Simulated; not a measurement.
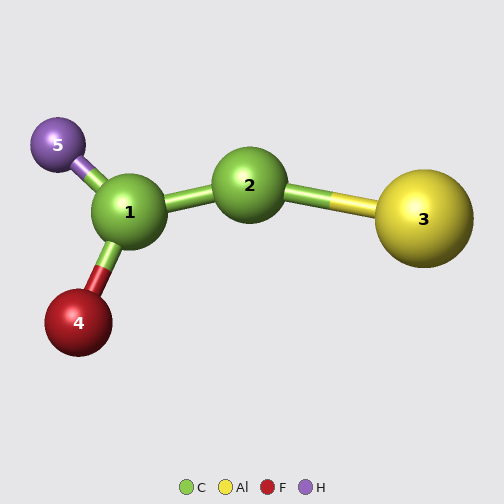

The species is neutral and a spin doublet. Computed geometry: PBE-D4/def2-SVP optimisation. No frequency run is at hand to confirm it as a minimum.

List the bonds and their lengths.

```json
{"bond": "C1–C2", "length (Å)": "1.334"}
{"bond": "C1–F4", "length (Å)": "1.353"}
{"bond": "C1–H5", "length (Å)": "1.110"}
{"bond": "C2–Al3", "length (Å)": "1.953"}
```

Time and hardware: the run behind this (5 atoms in its input) took 26 s on 2 threads of Arm Neoverse V1. The host was shared, and the program was a development build.
